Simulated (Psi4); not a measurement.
# CaCl (calcium monochloride), step by step

We compute a structure relaxation (UMP2/def2-SVP), then the harmonic vibrations, then a single-point energy (UCCSD(T)/cc-pVTZ) of CaCl (calcium monochloride). 

The results are computed with Psi4 1.11.

**1. Starting point**

CaCl: 2 atoms, total charge 0, spin state doublet. As SMILES, `[Cl][Ca]`. Geometry: relaxed at PBE0-D4/def2-TZVP. The run starts from this shape.

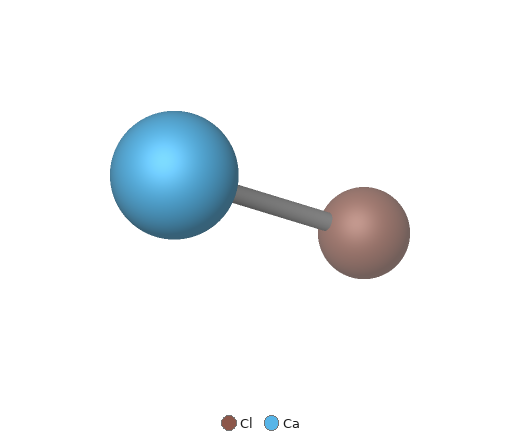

The structure, seen from a chosen angle (chlorine brown, calcium blue).

**2. A geometry optimisation at UMP2/def2-SVP (density fitting, density fitting for correlation) (run 1)**

The input, cacl.in:

```
memory 1600 mb

molecule mol {
  0 2
  Cl     0.000000     0.000000    -0.032760
  Ca     0.000000     0.000000     2.397140
}

set {
  basis           def2-SVP
  reference       uhf
  geom_maxiter    60
  num_frozen_docc 10
}

optimize("mp2")
```

The run is started by

```console
psi4 -n 1 cacl.in cacl.out
```

cacl.out:

```text
[...]
  Running in c2v symmetry.
[...]
  Nuclear repulsion =   74.044302904563978
[...]
  Multiplicity = 2
[...]
  Nalpha       = 19
  Nbeta        = 18
[...]
    Number of basis functions: 42
[...]
   @DF-UHF iter   1: -1136.05702248920898   -5.63331e-01   9.63612e-03 DIIS/ADIIS
[...]
	Warning: cc_lambda option is changed to TRUE
	For this residual convergence, default PCG convergence is:     1.00e-07
[...]
	DF-SCS-MP2 Total Energy (a.u.)     : -1136.33870571529633
	DF-SOS-MP2 Total Energy (a.u.)     : -1136.33231926644135
[...]
	Warning: cc_lambda option is changed to TRUE
	For this residual convergence, default PCG convergence is:     1.00e-07
[...]
   @DF-UHF iter  11: -1136.11403873942436   -4.54747e-13   4.57113e-11 DIIS
[...]
   @S^2 Observed:                7.504696325E-01
[...]
  @DF-UHF Final Energy: -1136.11403873942436
   => Energetics <=
    Nuclear Repulsion Energy =             72.8188541516856844
    One-Electron Energy =               -1708.5509552559826716
    Two-Electron Energy =                 499.6180623648726282
    Total Energy =                      -1136.1140387394243589
  UHF NO Occupations:
  HONO-2 :    4 B1 1.9999449
  HONO-1 :   10 A1 1.9999194
  HONO-0 :   11 A1 1.0000000
  LUNO+0 :   12 A1 0.0000806
  LUNO+1 :    5 B1 0.0000551
[...]
	DF-SCS-MP2 Total Energy (a.u.)     : -1136.33910187634092
	DF-SOS-MP2 Total Energy (a.u.)     : -1136.33275901910224
	DF-SCS(N)-MP2 Total Energy (a.u.)  : -1136.23636310846678
[...]
	DF-MP2 Total Energy (a.u.)         : -1136.35178759081782
[...]
    Final optimized geometry and variables:
    Molecular point group: c2v
    Full point group: C_inf_v
    Geometry (in Angstrom), charge = 0, multiplicity = 2:
    CL           0.000000000000     0.000000000000    -1.317727915790
    CA           0.000000000000     0.000000000000     1.153064212483
    Psi4 run time: 0:00:08.64
[...]
```

On the terminal:

```text
Optimizer: Optimization complete!
```

Run time: 10 s. Hardware: 1 thread of Intel Xeon Platinum 8259CL at 2.50GHz (Skylake/Cascade Lake), shared host; peak memory 0.64 GiB.

Steps, from the record of the run:

```csv
step,energy from the first frame kept (eV),largest force (eV/Å)
0,0.0000,0.4213
1,-0.0084,0.0095
2,-0.0084,0.0007
```

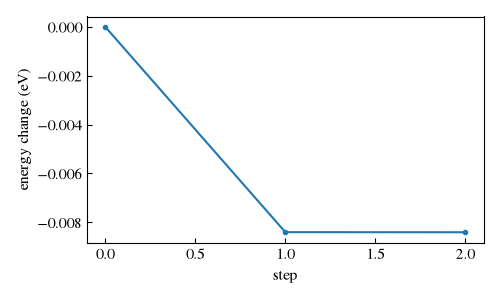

Energy along the run.

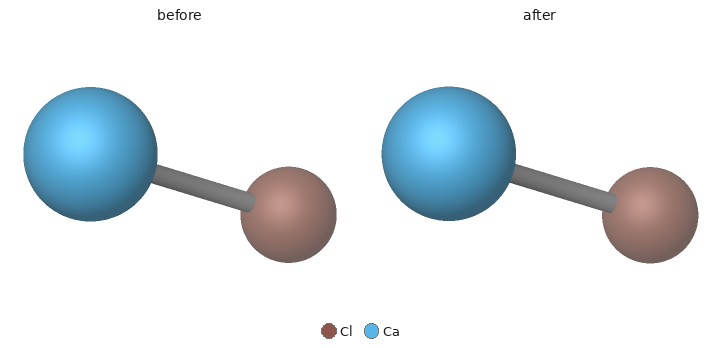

Before and after, at one scale.

After the run. Bond lengths: Cl1–Ca2 2.471 Å.

**3. The harmonic vibrations at UMP2/def2-SVP (density fitting, density fitting for correlation) (run 2)**

The input, run.py:

```python
import psi4

psi4.set_memory('1600 MB')
psi4.set_num_threads(1)
psi4.core.set_output_file('run.log', False)

molecule = psi4.geometry("""
0 2
Cl     0.000000     0.000000    -0.054569
Ca     0.000000     0.000000     2.416223
symmetry c1
""")

options = {'basis': 'def2-SVP', 'reference': 'uhf', 't': 600.0, 'num_frozen_docc': 10, 'rotational_symmetry_number': 1}
psi4.set_options(options)

energy_value, wavefunction = psi4.frequency("mp2", molecule=molecule, return_wfn=True)
print('E =', round(energy_value, 9))
print('wavenumbers / cm^-1:', wavefunction.frequencies().np.round(1))
for k in ('ZPVE', 'ENTHALPY', 'GIBBS FREE ENERGY'):
    print(f'{k}: {psi4.variable(k):.8f} Eh')
```

The run is started by

```console
python run.py
```

run.log:

```text
[...]
  Running in c1 symmetry.
[...]
  Nuclear repulsion =   72.818857932112451
[...]
  Multiplicity = 2
[...]
  Nalpha       = 19
  Nbeta        = 18
[...]
    Number of basis functions: 42
[...]
   @DF-UHF iter   1: -1136.05628003761535   -5.81511e-01   5.71810e-03 ADIIS/DIIS
[...]
	Warning: cc_lambda option is changed to TRUE
	For this residual convergence, default PCG convergence is:     1.00e-07
[...]
	DF-SCS-MP2 Total Energy (a.u.)     : -1136.33910187570586
	DF-SOS-MP2 Total Energy (a.u.)     : -1136.33275901833485
[...]
   @DF-UHF iter  17: -1136.11403308499393   -2.27374e-13   3.90488e-11 DIIS
[...]
   @S^2 Observed:                7.504696664E-01
[...]
  @DF-UHF Final Energy: -1136.11403308499393
   => Energetics <=
    Nuclear Repulsion Energy =             72.8369193174738001
    One-Electron Energy =               -1708.5873393395086168
    Two-Electron Energy =                 499.6363869370409816
    Total Energy =                      -1136.1140330849939346
  UHF NO Occupations:
  HONO-2 :   17  A 1.9999449
  HONO-1 :   18  A 1.9999195
  HONO-0 :   19  A 1.0000000
  LUNO+0 :   20  A 0.0000805
  LUNO+1 :   21  A 0.0000551
[...]
	DF-SCS-MP2 Total Energy (a.u.)     : -1136.33910055400338
	DF-SOS-MP2 Total Energy (a.u.)     : -1136.33275707662528
	DF-SCS(N)-MP2 Total Energy (a.u.)  : -1136.23636223599851
[...]
	DF-MP2 Total Energy (a.u.)         : -1136.35178750876025
[...]
  ==> Harmonic Vibrational Analysis <==
[...]
  Freq [cm^-1]                 372.3521
[...]
  IR activ [km/mol]            45.8107
[...]
  Total E_0, Enthalpy at 0 [K]                                                        -1136.35093931 [Eh]
[...]
  Total H, Enthalpy at  600.00 [K]                                                    -1136.34311261 [Eh]
[...]
  Total G, Gibbs energy at  600.00 [K]                                                -1136.40407605 [Eh]
[...]
```

The script printed:

```text
Warning: used thermodynamics relations inappropriate for low-frequency modes: ['372.3521']
E = -1136.35178759
wavenumbers / cm^-1: [372.4]
ZPVE: 0.00084828 Eh
ENTHALPY: -1136.34311261 Eh
GIBBS FREE ENERGY: -1136.40407605 Eh
```

Run time: 23 s. Hardware: 1 thread of Intel Xeon Platinum 8259CL at 2.50GHz (Skylake/Cascade Lake), shared host; peak memory 0.64 GiB.

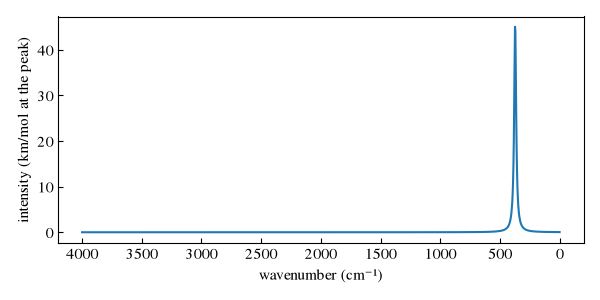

Harmonic infrared spectrum, unscaled, lines broadened by 10 cm⁻¹.

**4. A single-point energy at UCCSD(T)/cc-pVTZ (run 3)**

The input, calc.in:

```
memory 1600 mb

molecule {
  0 2
  Cl     0.000000     0.000000    -0.054569
  Ca     0.000000     0.000000     2.416223
  symmetry c1
}

set {
  reference   uhf
  scf_type    pk
  freeze_core true
}

E, wfn = energy('ccsd(t)/cc-pVTZ', return_wfn=True)
print_variables()
```

The run is started by

```console
psi4 -n 1 calc.in calc.out
```

calc.out:

```text
[...]
  Running in c1 symmetry.
[...]
  Nuclear repulsion =   72.818857932112451
[...]
  Multiplicity = 2
[...]
  Nalpha       = 19
  Nbeta        = 18
[...]
    Number of basis functions: 77
[...]
   @UHF iter   1: -1136.32342296873958   -5.89320e-01   3.55654e-03 ADIIS/DIIS
[...]
   @UHF iter  13: -1136.37881325000308   -2.27374e-12   3.57165e-09 DIIS
[...]
   @S^2 Observed:                7.503902887E-01
[...]
  @UHF Final Energy: -1136.37881325000308
   => Energetics <=
    Nuclear Repulsion Energy =             72.8188579321124507
    One-Electron Energy =               -1708.7097130737754469
    Two-Electron Energy =                 499.5120418916598624
    Total Energy =                      -1136.3788132500030770
  UHF NO Occupations:
  HONO-2 :   17  A 1.9999554
  HONO-1 :   18  A 1.9999357
  HONO-0 :   19  A 1.0000000
  LUNO+0 :   20  A 0.0000643
  LUNO+1 :   21  A 0.0000446
[...]
 Multipole Moments:
 ------------------------------------------------------------------------------------
     Multipole            Electronic (a.u.)      Nuclear  (a.u.)        Total (a.u.)
 ------------------------------------------------------------------------------------
 L = 1.  Multiply by 2.5417464519 to convert [e a0] to [Debye]
 Dipole X            :         -0.0000000            0.0000000           -0.0000000
 Dipole Y            :          0.0000000            0.0000000            0.0000000
 Dipole Z            :          0.2638465            1.2470485            1.5108950
 Magnitude           :                                                    1.5108950
[...]
      * MP2 total energy                      = -1136.581997080213341
[...]
      * CCSD total energy                     = -1136.598022714981425
[...]
      * CCSD(T) total energy                     = -1136.606582220559176
[...]
```

Wall time 83 s (1 thread of Intel Xeon Platinum 8259CL at 2.50GHz (Skylake/Cascade Lake), shared host); peak memory 1.1 GiB.

**5. Outcome**

```
                                                                           quantity             value
                                      run 1, UMP2/def2-SVP: total energy at the end    -1136.35179 Eh
   run 1, UMP2/def2-SVP: HOMO energy (Hartree–Fock orbitals) (highest over α and β)          -5.94 eV
    run 1, UMP2/def2-SVP: LUMO energy (Hartree–Fock orbitals) (lowest over α and β)           0.01 eV
                 run 1, UMP2/def2-SVP: correlation energy (10 core orbitals frozen)        -237.7 mEh
                                                  run 1, UMP2/def2-SVP: bond length           2.471 Å
                            run 1, UMP2/def2-SVP: ⟨S²⟩ of the reference determinant             0.750
                                          run 2, UMP2/def2-SVP: harmonic wavenumber          372 cm⁻¹
                                            run 2, UMP2/def2-SVP: zero-point energy        2.2 kJ/mol
       run 2, UMP2/def2-SVP: ideal-gas entropy at 600 K (symmetry number 1 as used)  63.8 cal/(mol K)
                                              run 3, UCCSD(T)/cc-pVTZ: total energy    -1136.60658 Eh
run 3, UCCSD(T)/cc-pVTZ: HOMO energy (Hartree–Fock orbitals) (highest over α and β)          -6.01 eV
 run 3, UCCSD(T)/cc-pVTZ: LUMO energy (Hartree–Fock orbitals) (lowest over α and β)          -0.08 eV
              run 3, UCCSD(T)/cc-pVTZ: correlation energy (14 core orbitals frozen)        -227.8 mEh
                                            run 3, UCCSD(T)/cc-pVTZ: (T) correction         -8.56 mEh
                         run 3, UCCSD(T)/cc-pVTZ: ⟨S²⟩ of the reference determinant             0.750
                                             run 3, UCCSD(T)/cc-pVTZ: T1 diagnostic             0.015
```

What this shows: The optimisation (run 1, UMP2/def2-SVP) took 3 steps and changed the energy by -0.008 eV. The one mode (run 2, UMP2/def2-SVP) is real, so the shape is a minimum at this level. The triples (run 3, UCCSD(T)/cc-pVTZ) make up 3.8 % of the correlation energy.
